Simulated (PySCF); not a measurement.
```xyz
18

C    -1.9259   -1.0959    0.1468
C    -1.2630    0.2734    0.1319
N    -0.1452    0.2983   -0.7991
C     0.4021    1.6326   -0.9485
N     0.8420   -0.6465   -0.4370
Si    1.9141   -0.6032    0.9110
H    -2.7920   -1.0835    0.8032
H    -1.2250   -1.8464    0.5012
H    -2.2453   -1.3630   -0.8570
H    -0.9414    0.5455    1.1505
H    -1.9763    1.0259   -0.2132
H     1.2546    1.5837   -1.6239
H    -0.3592    2.2754   -1.3880
H     0.7315    2.0668    0.0061
H     1.1083   -1.1806   -1.2516
H     2.8695    0.5167    0.9200
H     1.1220   -0.5178    2.1408
H     2.6207   -1.8752    0.7952
```

Geometry: GFN2-xTB.

Method: PBE0/pcSseg-1, SCF density, gas phase, non-relativistic in PySCF 2.14.0.

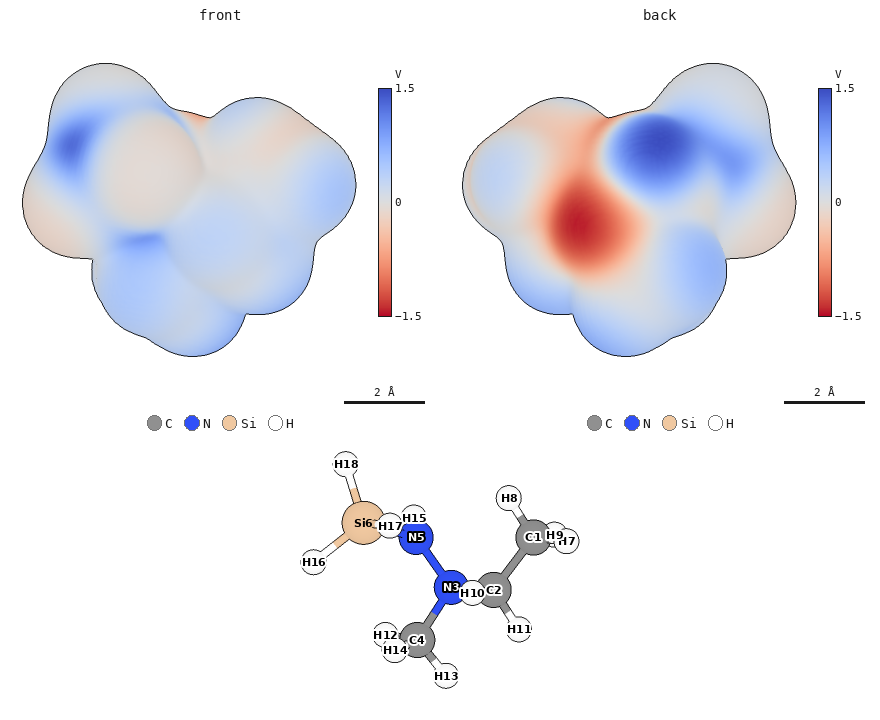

C3H12N2Si (SMILES CCN(C)N[SiH3]). The electrostatic potential painted on the density surface at 0.002 e/bohr³, seen from the front and from behind; red is negative and blue positive. The bare structure is drawn below in the same view.

> Describe the electrostatic potential map.

The most negative region (about −1.4 V) lies over N3, the most positive (about +1.4 V) over H15. N3 is a likely acceptor of a hydrogen bond.

> What dipole moment does the calculation give?

Its dipole moment is 0.53 D.

Run time: the PBE0/pcSseg-1 NMR shielding run behind this (18 atoms in its input) needed 72 s of wall time on one thread (processor not recorded).
